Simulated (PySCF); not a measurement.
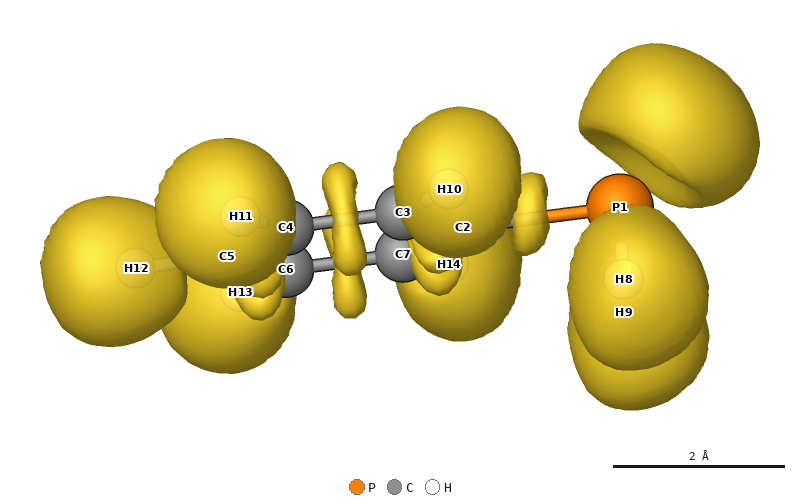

C6H7P (phenylphosphine). Isosurface of the electron localisation function at 0.85 (yellow), seen from one side. Core shells and regions of very low density are left out.

Geometry: GFN2-xTB, coordinate held.

The calculation used PBE0/pcSseg-1, SCF density, gas phase, non-relativistic in PySCF 2.14.0.

Input

```
{"job": {"kind": "nmr", "xc": "PBE0", "basis": "pcSseg-1", "every": 1, "pop": false}, "charge": 0, "multiplicity": 1}
P      1.206786     0.983769     2.922040
C      0.991120     0.683314     1.100706
C      1.894702    -0.113380     0.408702
C      1.735533    -0.334308    -0.947371
C      0.661204     0.221759    -1.621234
C     -0.257516     0.994525    -0.931025
C     -0.099707     1.216031     0.425157
H      2.526919     1.316140     2.611073
H      1.005136     2.333362     2.624008
H      2.731339    -0.553978     0.934188
H      2.452580    -0.943276    -1.478725
H      0.536143     0.048154    -2.680074
H     -1.101069     1.426123    -1.450271
H     -0.822262     1.814626     0.963706
```

Run with:

```sh
OMP_NUM_THREADS=1 python ens_run.py task.json out
```

> What do the ELF domains correspond to?

The surface consists of six regions between bonded C–C atoms (shared pairs), one region between bonded C–P atoms (shared pairs), seven regions around hydrogen nuclei and one lobe on P, pointing away from the bonds (lone pairs).

Values along some short contacts:
C–C (1.38 Å): the ELF peaks at about 0.95 between the atoms (a covalent bond). C–P (1.86 Å): the ELF peaks at about 0.95 between the atoms (a covalent bond).

The PBE0/pcSseg-1 NMR shielding run behind this (14 atoms in its input) needed 35 s of wall time on one thread of Arm Neoverse N1, with a peak memory of 0.73 GiB. The host was shared with other jobs, which can slow a run.
